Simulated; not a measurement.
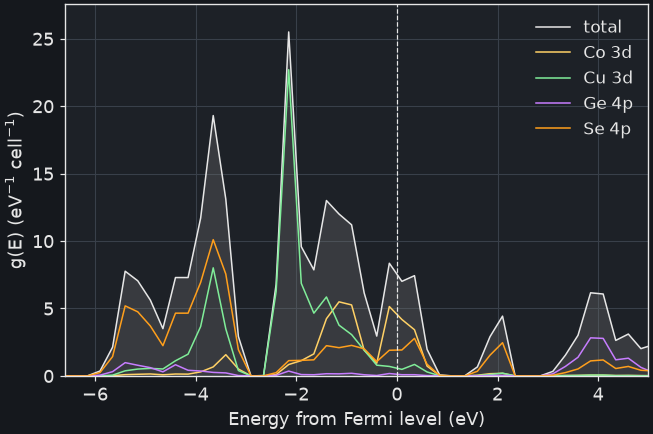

Density of states of CoCu₂GeSe₄, space group I-42m (No. 121), 8 atoms in the cell, a structure borrowed from another compound, cell charge +1 e. Computed with an electronic-structure code: DFT with a composed functional (r2SCAN exchange, PBE correlation), PAW plane waves, no spin polarisation, 7×7×6 k mesh, 500 eV cutoff, Fermi-Dirac smearing of 0.095 eV. Energies are counted from the Fermi level. The partial curves are projected on Löwdin-orthogonalised atomic shells.

It is a metal. The density of states at the Fermi level is about 7.7 per eV and cell (mean within 0.25 eV), or 0.96 per atom. By projected weight, the states within 0.3 eV of the Fermi level are Co 3d (60 %) and Se 4p (25 %). Over the range shown, the centre of the Co 3d weight lies 0.9 eV below the Fermi level, and about 75 % of the shell is filled. The tallest peak in the window is at −2.2 eV; by projected weight it is Cu 3d (90 %).

The run has no spin polarisation, so a magnetic state may lie lower. The structure was built from a prototype or by substitution, so it need not be a known phase. The atoms aren't at rest in this cell (largest force 1.2 eV/Å), so the relaxed material can differ. The cell carries a charge of +1 e on a uniform background.

Cost: the run behind this (8 atoms in its input) took 11 min (wall time) on one thread (processor not recorded). The program was a development build.
